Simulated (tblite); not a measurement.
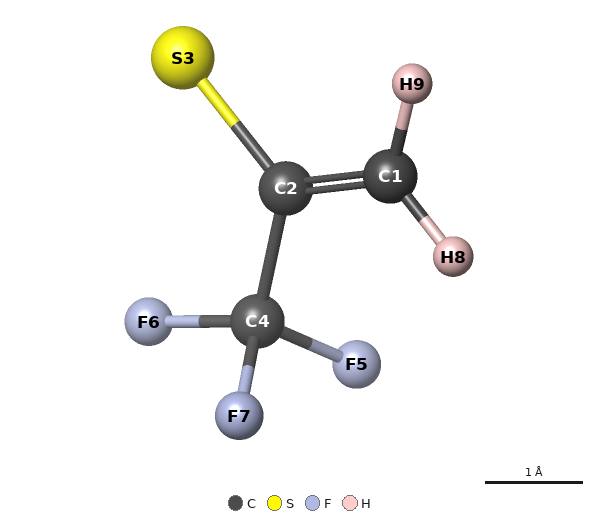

Numbered structure. State: charge −1, singlet. Geometry: a distorted geometry made from a computed force field or distance geometry start structure, not a minimum.

Estimate the angles C2–C1–H8, C2–C1–H9, C1–C2–S3, C1–C2–C4, S3–C2–C4, C2–C4–F5, C2–C4–F6, C2–C4–F7, F5–C4–F6, F5–C4–F7, F6–C4–F7.

| angle | degrees |
| --- | --- |
| C2–C1–H8 | 122.0 |
| C2–C1–H9 | 120.2 |
| C1–C2–S3 | 122.7 |
| C1–C2–C4 | 118.9 |
| S3–C2–C4 | 118.4 |
| C2–C4–F5 | 112.9 |
| C2–C4–F6 | 113.3 |
| C2–C4–F7 | 111.8 |
| F5–C4–F6 | 107.1 |
| F5–C4–F7 | 105.6 |
| F6–C4–F7 | 105.6 |

The GFN2-xTB geometry optimisation behind this (9 atoms in its input) needed 0.12 s of wall time on one thread of Arm Neoverse V2, with a peak memory of 0.18 GiB. The host was shared, so the time is rough.
